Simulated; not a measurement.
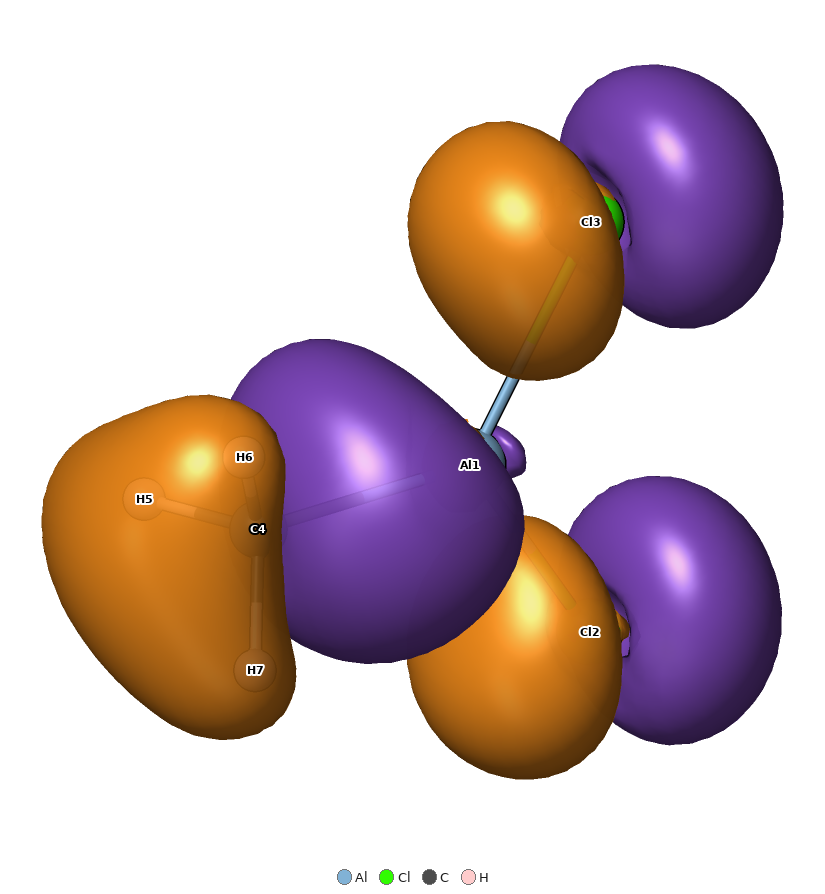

The picture shows: CH₃AlCl₂. One frontier orbital at ±0.08 Å⁻³ᐟ² (orange and purple are the two phases), seen at a tilt.

Geometry: PBE0-D4/def2-SVP.

Method: RKS PBE0-D4/def2-TZVP.

Input file:

```
crystal:
  periodic: [false, false, false]
  atoms:
    - {symbol: Al, position_ang: [0.473868, 0.828809, 0.006559]}
    - {symbol: Cl, position_ang: [2.571829, 0.898576, 0.027930]}
    - {symbol: Cl, position_ang: [-0.512409, 2.681034, -0.046199]}
    - {symbol: C, position_ang: [-0.488906, -0.844950, 0.013410]}
    - {symbol: H, position_ang: [-0.576095, -1.228531, -1.017025]}
    - {symbol: H, position_ang: [-1.507896, -0.725704, 0.411566]}
    - {symbol: H, position_ang: [0.039618, -1.609225, 0.603759]}
basis:
  gaussian: {orbitals: def2-TZVP, initial_orbitals: start.molden}
hamiltonian: {xc: pbe0, dispersion: d4}
scf: {omitted_lower_state_checks: [starts]}
output: {forces: true, orbitals: {seedname: orbitals}}
```

Launched as:

```sh
dft run in.yaml --threads 4 --pin off --events-out ev --progress --plain --max-ram 3916MiB
```

> Which orbital is it: HOMO or LUMO?

The HOMO, at −8.88 eV. Its weight (Hirshfeld) is mainly on C4 (about 35 %), Cl3 (about 20 %), Cl2 (about 20 %) and Al1 (about 15 %).

The PBE0-D4/def2-TZVP single point behind this (7 atoms in its input) took 1.7 s on 4 threads of Arm Neoverse V2. The host was shared, so the time is rough. The program was a development build.
